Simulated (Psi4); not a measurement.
# r2SCAN/cc-pVDZ (density fitting, sweep point 3) run of ClH (hydrogen chloride)

Wanted: energy and gradient of ClH (hydrogen chloride). Input form: a Python script.

The results are computed with Psi4 1.11.

## (1) The system as given

ClH has 2 atoms, charge 0, and is taken as a singlet. As SMILES, `Cl`. The shape is that of a PBE0-D4/def2-TZVP optimisation.

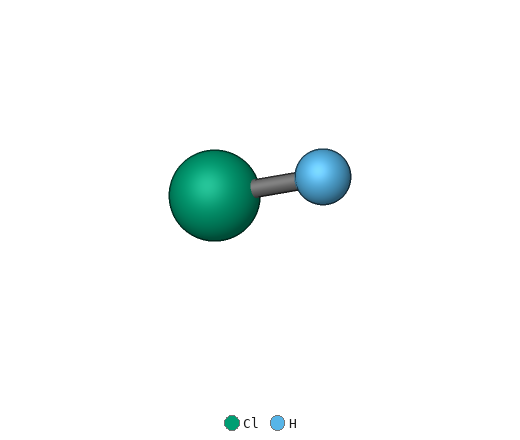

Viewed from a chosen angle; chlorine teal, hydrogen blue.

## (2) Energy and gradient at r2SCAN/cc-pVDZ (density fitting, sweep point 3)

Contents of clh.py:

```python
import psi4

psi4.set_memory('1600 MB')
psi4.set_num_threads(1)
psi4.set_output_file('clh.out', False)

mol = psi4.geometry("""
0 1
Cl     0.546000    -0.178500     0.280800
H     -0.546000     0.178500    -0.280800
symmetry c1
""")

psi4.set_options({
    'basis': 'cc-pVDZ',
    'scf_type': 'df',
    'guess': 'gwh',
})

E = psi4.gradient("r2scan")
print('gradient / Eh bohr^-1')
print(E.np.round(6))
```

On the command line:

```bash
$ python clh.py
```

clh.out:

```text
Psi4 1.11 release

gradient() will perform analytic gradient computation.

   => Loading Basis Set <=

    Name: CC-PVDZ
    Role: ORBITAL
    Keyword: BASIS

         ---------------------------------------------------------
                                   SCF
                              RKS Reference
                        1 Threads,   1525 MiB Core
         ---------------------------------------------------------

  ==> Geometry <==

    Molecular point group: c1
    Full point group: C_inf_v

    Geometry (in Angstrom), charge = 0, multiplicity = 1:

       Center              X                  Y                   Z               Mass
    ------------   -----------------  -----------------  -----------------  -----------------
         CL          -0.000000000000     0.000000000000     0.035823152977    34.968852682000
         H            0.000000000000    -0.000000000000    -1.242968292099     1.007825032230

  Running in c1 symmetry.

  Rotational constants: A = ************  B =     10.52329  C =     10.52329 [cm^-1]
  Rotational constants: A = ************  B = 315480.32967  C = 315480.32967 [MHz]
  Nuclear repulsion =    7.034776949773979

  Charge       = 0
  Multiplicity = 1
  Electrons    = 18
  Nalpha       = 9
  Nbeta        = 9

  ==> Algorithm <==

[... 121 lines left out ...]
   @DF-RKS iter   1:  -460.07038917325627   -4.60070e+02   6.88598e-02 ADIIS/DIIS
[... 2 lines left out ...]
   @DF-RKS iter   4:  -460.77182527971559   -5.03101e-02   2.66311e-03 ADIIS/DIIS
[... 2 lines left out ...]
   @DF-RKS iter   7:  -460.77409476451044   -8.26137e-08   1.64640e-06 DIIS
[... 2 lines left out ...]
  Energy and wave function converged.
[... 33 lines left out ...]
    Nuclear Repulsion Energy =              7.0347769497739794
[... 2 lines left out ...]
    DFT Exchange-Correlation Energy =     -28.5768963629635806
[... 2 lines left out ...]
    Total Energy =                       -460.7740947656142225
[... 16 lines left out ...]
 Dipole Z            :          0.6508887           -1.1980385           -0.5471499
[... 45 lines left out ...]
   => Auxiliary Basis Set <=

  Basis Set: (CC-PVDZ AUX)
    Blend: CC-PVDZ-JKFIT
    Number of shells: 45
    Number of basis functions: 135
    Number of Cartesian functions: 155
    Spherical Harmonics?: true
    Max angular momentum: 3

  ==> DFT Potential <==

   => LibXC <=

    Version 7.1.2

   => Composite Functional: R2SCAN <=

    r2SCAN Meta-GGA XC Functional  (0.1021/acs.jpclett.0c02405)

    Deriv               =              1
    GGA                 =           TRUE
    Meta                =           TRUE

    Exchange Hybrid     =          FALSE
    MP2 Hybrid          =          FALSE

   => Exchange Functionals <=

    1.0000   XC_MGGA_X_R2SCAN

   => Correlation Functionals <=

    1.0000   XC_MGGA_C_R2SCAN

   => LibXC Density Thresholds  <==

    XC_MGGA_C_R2SCAN:  1.00E-15
    XC_MGGA_X_R2SCAN:  1.00E-11

   => Molecular Quadrature <=

    Radial Scheme          =       TREUTLER
    Pruning Scheme         =           NONE
    Nuclear Scheme         =       TREUTLER

    Blocking Scheme        =         OCTREE
    BS radius alpha        =              1
    Pruning alpha          =              1
    Radial Points          =             75
    Spherical Points       =            302
    Total Points           =          42353
    Total Blocks           =            375
    Max Points             =            254
    Max Functions          =             23
    Weights Tolerance      =       1.00E-15

  -Total Gradient:
     Atom            X                  Y                   Z
    ------   -----------------  -----------------  -----------------
       1       -0.000000000000     0.000000000000    -0.010209328311
       2        0.000000000000    -0.000000000000     0.008643770191

	total time  =          1 seconds =       0.02 minutes
```

The script printed:

```text
gradient / Eh bohr^-1
[[-0.        0.       -0.010209]
 [ 0.       -0.        0.008644]]
```

Wall time 2.1 s (1 thread of Intel Xeon 6975P-C (Granite Rapids), shared host); peak memory 0.3 GiB.

## (3) Summary of results

At r2SCAN/cc-pVDZ (density fitting, sweep point 3):

| quantity | value |
| --- | --- |
| total energy | -460.77409 Eh |
| dipole moment | 1.39 D |
| HOMO energy | -8.15 eV |
| LUMO energy | 0.25 eV |
| HOMO–LUMO gap | 8.40 eV |
| largest force on an atom | 0.525 eV/Å |

In words: The largest force is 0.52 eV/Å: the shape isn't a stationary point for this species at this level.
